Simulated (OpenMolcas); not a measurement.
**C4H6O3 (propylene carbonate): CASPT2(2,2)/ANO-RCC-VDZ (DKH2, RICD fitting, ipea shift 0.25 Eh, pt2 variant SS)**

Aim: a single-point energy of C4H6O3 (propylene carbonate). 

Program for the calculation: OpenMolcas 26.06.

## Step 1: The molecule

The species is C4H6O3 (13 atoms), meant as a singlet with charge 0. SMILES: `CC1COC(=O)O1`. The shape is that of a GFN2-xTB optimisation.

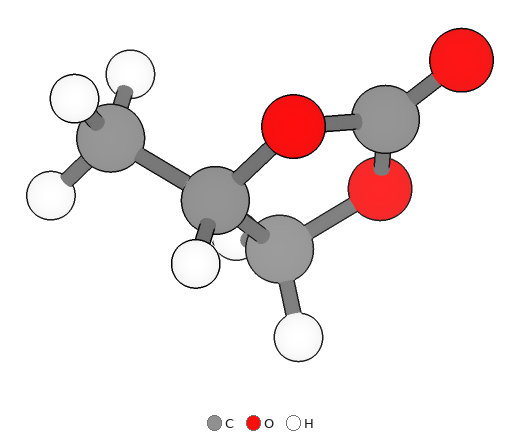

Viewed from a chosen angle; carbon grey, oxygen red, hydrogen white.

## Step 2: The energy at CASPT2(2,2)/ANO-RCC-VDZ (DKH2, RICD fitting, ipea shift 0.25 Eh, pt2 variant SS)

step3.input reads:

```
* C4H6O3 CASPT2
>>> EXPORT MOLCAS_PRINT=2

&GATEWAY
  Coord
  13
  bohr
  C      0.21068557    -3.02641529     0.40927688
  C      0.96767206    -0.26267193     0.67272360
  C      0.75842268     1.23928239    -1.82322666
  O     -1.20609880     2.99066167    -1.37243250
  C     -2.01212369     2.82247604     1.03409593
  O     -3.62247270     4.10265211     1.91871452
  O     -0.74417415     1.02570555     2.29482671
  H      1.55002896    -4.00060690    -0.80364383
  H      0.20289989    -3.91872506     2.25801485
  H     -1.67393830    -3.17390841    -0.39759838
  H      2.85463918    -0.11223083     1.51225333
  H      0.22854348     0.03826695    -3.41834448
  H      2.48593472     2.27549482    -2.28464109
  Basis = ANO-RCC-VDZ
  Group = NoSym
  RICD

&SEWARD

&RASSCF
  FileOrb = $CurrDir/step2.RasOrb
  Spin = 1
  Nactel = 2 0 0
  Inactive = 26
  Ras2 = 2
  OrbListing = Nothing
  OrbAppear = Compact

&CASPT2
  Imaginary = 0.2
```

The run is started by

```console
$ export MOLCAS_MEM=1860
$ pymolcas step3.input > step3.log
```

Log:

```text
--- Start Module: gateway ---
[...]
--- Stop Module: gateway /rc=_RC_ALL_IS_WELL_ ---
[...]
      Basis functions           75
[...]
--- Start Module: rasscf ---
[...]
      Number of active orbitals                  2
[...]
      Spin quantum number                      0.0
[...]
      Active orbitals                            2
[...]
      Number of CSFs                             3
[...]
      Number of root(s) required                 1
[...]
      Convergence after  4 iterations
[...]
      printout of CI-coefficients larger than  0.05 for root  1
      energy=    -379.712698
      conf/sym  11     Coeff  Weight
             1  20   0.98417 0.96860
             3  02  -0.17720 0.03140
      Natural orbitals and occupation numbers for root  1
      sym 1:   1.937200   0.062800
      ************************************************************************************************************************
      *                                                    Final results                                                     *
[...]
::    RASSCF root number  1 Total energy:   -379.71269776
[...]
      Total electronic charge=   54.000000
      Total            charge=   -0.000000
[...]
      Dipole Moment (debye):
      Origin of the operator (angstrom)=   -0.4375    0.6751    0.2375
                   X=  4.2896E+00               Y= -3.9437E+00               Z= -2.3348E+00           Total=  6.2773E+00
      Quadrupole Moment (debye*angstrom):
[...]
--- Stop Module: rasscf /rc=_RC_ALL_IS_WELL_ ---
[...]
--- Start Module: caspt2 ---
[...]
      E2 (Variational):          -0.6696378112
      Total energy:            -380.3823355664
[...]
      Reference weight:           0.81036
[...]
::    CASPT2 Root  1     Total energy:   -380.38233557
[...]
--- Stop Module: caspt2 /rc=_RC_ALL_IS_WELL_ ---
[...]
```

Run time: 4.5 s. Hardware: 1 thread of Arm Neoverse V1, shared host; peak memory 0.083 GiB.

## Step 3: Outcome

Level: CASPT2(2,2)/ANO-RCC-VDZ (DKH2, RICD fitting, ipea shift 0.25 Eh, pt2 variant SS), 7 core orbitals frozen.

| quantity | value |
| --- | --- |
| total energy | -380.38234 Eh |
| dipole moment (CASSCF density) | 6.28 D |

**Reading.** Mulliken charges of the CASSCF density run from -0.49 on O4 to +0.78 on C5; they depend strongly on the basis.
